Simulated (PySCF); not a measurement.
NMR shielding calculation, with input and output: C$_{4}$H$_{13}$AlN$_{2}$

- system: C$_{4}$H$_{13}$AlN$_{2}$
- method: GIAO PW91/pcSseg-1 NMR shielding, non-relativistic, gas phase (PySCF 2.14.0)

The geometry comes from this level: GFN2-xTB. It belongs to a series of runs on one base structure; here: PW91/pcSseg-1; guess sap. Figures and captions count atoms from 1; the log counts them from 0 in places.

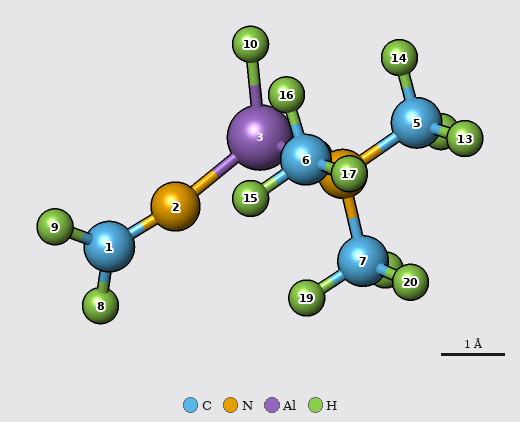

Fig. 1: The structure as given in the input (ball-and-stick view, seen at a tilt; atoms are numbered from 1 in the order of the input). Sticks mark near contacts. Bond lengths as drawn: Al–H 1.56 Å, Al–N 1.79 to 2.06 Å, C–H 1.09 to 1.10 Å and C–N 1.24 to 1.45 Å.

## Input file
```
{"job": {"kind": "nmr", "xc": "PW91", "basis": "pcSseg-1", "pop": true, "scf": {"guess": "sap"}}, "charge": 0, "multiplicity": 1}
C      3.232599    -0.539461     0.666913
N      2.117359     0.009127     0.736209
Al     0.708331     1.061402     1.070544
N     -0.739404     0.051061     0.015035
C     -1.977419     0.790159     0.190089
C     -0.367126     0.015699    -1.387124
C     -0.872671    -1.290147     0.552936
H      3.555354    -1.323778     1.364731
H      3.968428    -0.298085    -0.111925
H      0.624926     2.429076     0.318437
H      0.059159     0.975733     2.489756
H     -2.202988     0.855706     1.253859
H     -2.814547     0.313559    -0.331608
H     -1.842205     1.802134    -0.189496
H      0.562517    -0.540570    -1.492771
H     -0.190290     1.035639    -1.727700
H     -1.144092    -0.447921    -2.005076
H     -1.065901    -1.220642     1.623108
H      0.066671    -1.822177     0.413783
H     -1.683849    -1.845835     0.069462
```

The first line tells a small driver script what to run in PySCF; the rest is the geometry in Å.

Run on 1 CPU thread, shared host.

Launched with:
```bash
OMP_NUM_THREADS=1 python <driver script> task.json out
```

## Log
```
final grid: 148544 points
cycle   1  E = -404.7781032079  dE =  9.328e+01  |g| = 8.566e+00  |ddm| = 6.676e+01
cycle   2  E = -264.0584167550  dE =  1.407e+02  |g| = 2.160e+01  |ddm| = 6.921e+01
cycle   3  E = -374.3055047851  dE = -1.102e+02  |g| = 1.608e+01  |ddm| = 1.118e+01
cycle   4  E = -425.1571002104  dE = -5.085e+01  |g| = 1.323e+01  |ddm| = 6.323e+00
cycle   5  E = -363.7485403916  dE =  6.141e+01  |g| = 1.427e+01  |ddm| = 8.725e+00
cycle   6  E = -434.7857259160  dE = -7.104e+01  |g| = 1.170e+01  |ddm| = 8.419e+00
cycle   7  E = -438.6299426990  dE = -3.844e+00  |g| = 1.121e+01  |ddm| = 5.817e+00
cycle   8  E = -440.2813714463  dE = -1.651e+00  |g| = 1.069e+01  |ddm| = 7.307e+00
cycle   9  E = -446.0203483488  dE = -5.739e+00  |g| = 1.066e+01  |ddm| = 8.358e+00
cycle  10  E = -241.5616526449  dE =  2.045e+02  |g| = 2.349e+01  |ddm| = 4.887e+01
cycle  11  E = -363.6287456312  dE = -1.221e+02  |g| = 1.439e+01  |ddm| = 4.480e+01
cycle  12  E = -451.4254916754  dE = -8.780e+01  |g| = 1.099e+01  |ddm| = 2.738e+01
cycle  13  E = -511.5130017449  dE = -6.009e+01  |g| = 1.400e+00  |ddm| = 2.342e+01
cycle  14  E = -510.4142142849  dE =  1.099e+00  |g| = 2.463e+00  |ddm| = 4.474e+00
cycle  15  E = -511.9287845734  dE = -1.515e+00  |g| = 4.879e-01  |ddm| = 3.597e+00
cycle  16  E = -511.9740570626  dE = -4.527e-02  |g| = 2.952e-01  |ddm| = 1.008e+00
cycle  17  E = -511.9919684126  dE = -1.791e-02  |g| = 1.233e-01  |ddm| = 4.147e-01
cycle  18  E = -511.9950648876  dE = -3.096e-03  |g| = 3.620e-02  |ddm| = 1.220e-01
cycle  19  E = -511.9953181349  dE = -2.532e-04  |g| = 1.233e-02  |ddm| = 3.387e-02
cycle  20  E = -511.9953521335  dE = -3.400e-05  |g| = 1.915e-03  |ddm| = 1.053e-02
cycle  21  E = -511.9953529627  dE = -8.292e-07  |g| = 4.124e-04  |ddm| = 1.862e-03
cycle  22  E = -511.9953529903  dE = -2.758e-08  |g| = 2.432e-04  |ddm| = 6.142e-04
cycle  23  E = -511.9953530053  dE = -1.506e-08  |g| = 3.575e-05  |ddm| = 2.533e-04
cycle  24  E = -511.9953530057  dE = -3.229e-10  |g| = 8.430e-06  |ddm| = 4.782e-05
converged SCF energy = -511.9953530057

GIAO shielding tensors (ppm)
atom      isotropic    diamagn.    paramagn.     s11        s22        s33       span
  0 C        8.168     252.518    -244.349    -70.319    -17.739    112.563    182.883
  1 N     -239.693     331.655    -571.348   -823.601   -205.572    310.094   1133.695
  2 Al     416.421     798.935    -382.514    345.550    424.552    479.162    133.612
  3 N      217.391     320.832    -103.442    195.211    225.557    231.403     36.192
  4 C      133.965     247.976    -114.011    109.250    109.379    183.267     74.018
  5 C      132.562     250.026    -117.464    108.918    109.239    179.529     70.610
  6 C      132.597     249.413    -116.816    108.683    109.665    179.443     70.760
  7 H       21.225      28.855      -7.630     19.501     20.568     23.607      4.106
  8 H       21.228      29.217      -7.989     19.512     20.529     23.643      4.132
  9 H       26.869      31.914      -5.044     24.045     25.300     31.263      7.217
 10 H       26.878      31.821      -4.942     24.057     25.285     31.293      7.236
 11 H       28.510      30.529      -2.019     24.724     26.409     34.397      9.673
 12 H       29.654      29.971      -0.317     26.730     27.134     35.099      8.369
 13 H       28.542      30.645      -2.102     24.795     26.407     34.426      9.631
 14 H       28.964      33.046      -4.083     24.297     27.670     34.925     10.628
 15 H       28.624      32.084      -3.460     24.435     26.591     34.845     10.410
 16 H       29.692      31.512      -1.820     26.557     27.126     35.394      8.836
 17 H       28.633      31.560      -2.926     24.449     26.579     34.872     10.423
 18 H       28.939      32.613      -3.674     24.262     27.664     34.891     10.629
 19 H       29.702      31.121      -1.419     26.567     27.142     35.395      8.828
```

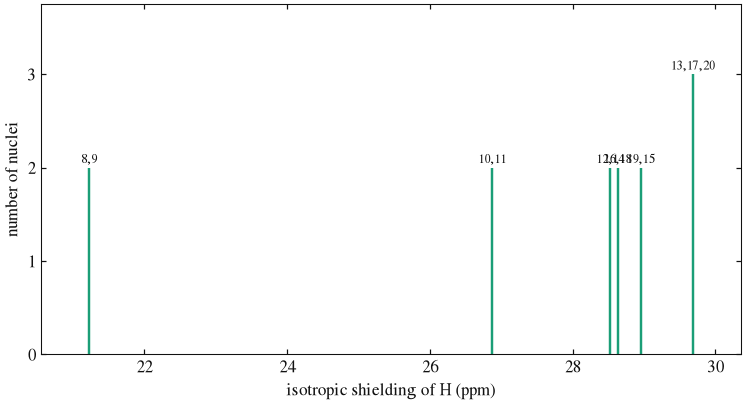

Fig. 2: Isotropic shieldings of the hydrogen nuclei in this fixed geometry, labelled by atom number; shielding grows to the right, so chemical shift grows to the left. The least shielded is H8 (21.2 ppm), the most shielded H20 (29.7 ppm).

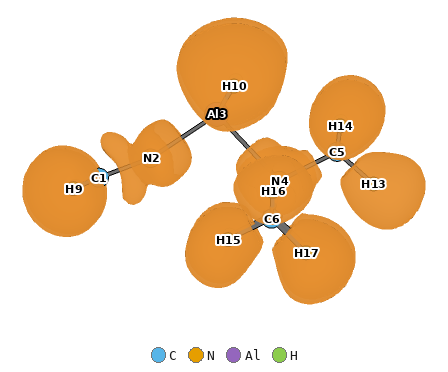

Fig. 3: Isosurface of the electron localisation function at 0.75 (orange), seen face on. Core shells and regions of very low density are left out. Values along the shortest contacts: C–N (1.24 Å): the ELF peaks at about 0.90 between the atoms (a multiple bond by its length, whose ELF region spreads away from the axis). Al–N (1.79 Å): the ELF peaks at about 0.90 in the valence shell of N, 0.6 Å from its nucleus, and is about 0.55 at the midpoint.

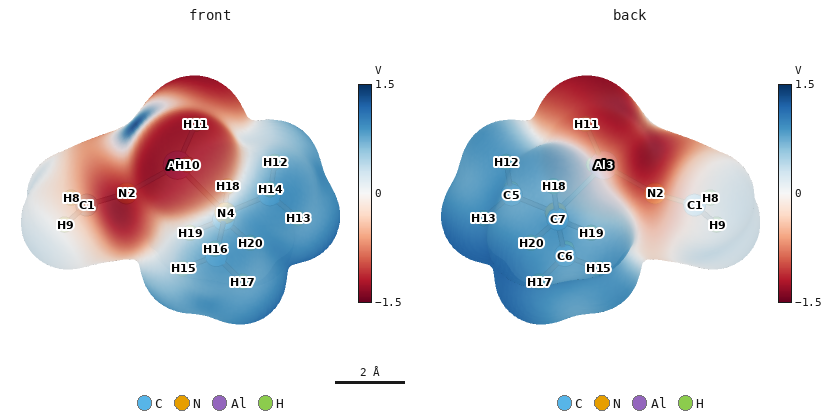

Fig. 4: The electrostatic potential painted on the density surface at 0.002 e/bohr³, seen at a tilt and from behind; the colour scale runs from red (negative) to blue (positive). Its dipole moment is 4.50 D.

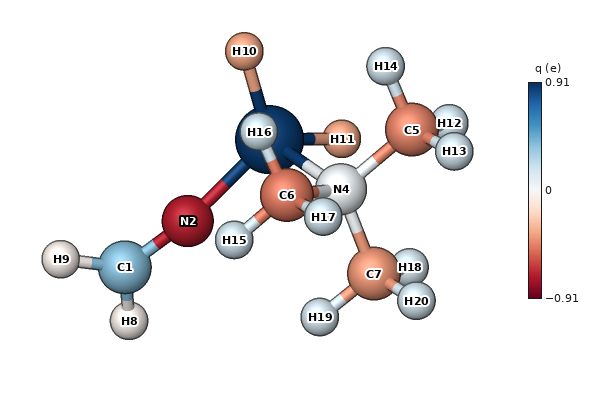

Fig. 5: ESP-fitted charges, as the colour of each atom (ball-and-stick view, seen at a tilt; atoms are numbered from 1 in the order of the input). By element: C −0.47 to +0.39, N −0.71 to +0.05, Al +0.86 and H −0.35 to +0.18 e.

## Summary

| quantity | value |
| --- | --- |
| outcome | converged |
| total energy | −511.995353 hartree |
| HOMO | −4.05 eV |
| LUMO | −1.47 eV |
| dipole moment | 4.50 D |
| isotropic shielding, C | 8.2 to 134.0 ppm |
| isotropic shielding, N | −239.7 to 217.4 ppm |
| isotropic shielding, Al | 416.4 ppm |
| isotropic shielding, H | 21.2 to 29.7 ppm |
| wall time | 83 s |
| peak memory | 0.72 GiB |

## Remarks

Settings chosen away from the usual ones: PW91/pcSseg-1; guess sap.

Hardware used: one thread of Arm Neoverse V1. The machine was shared with other jobs.
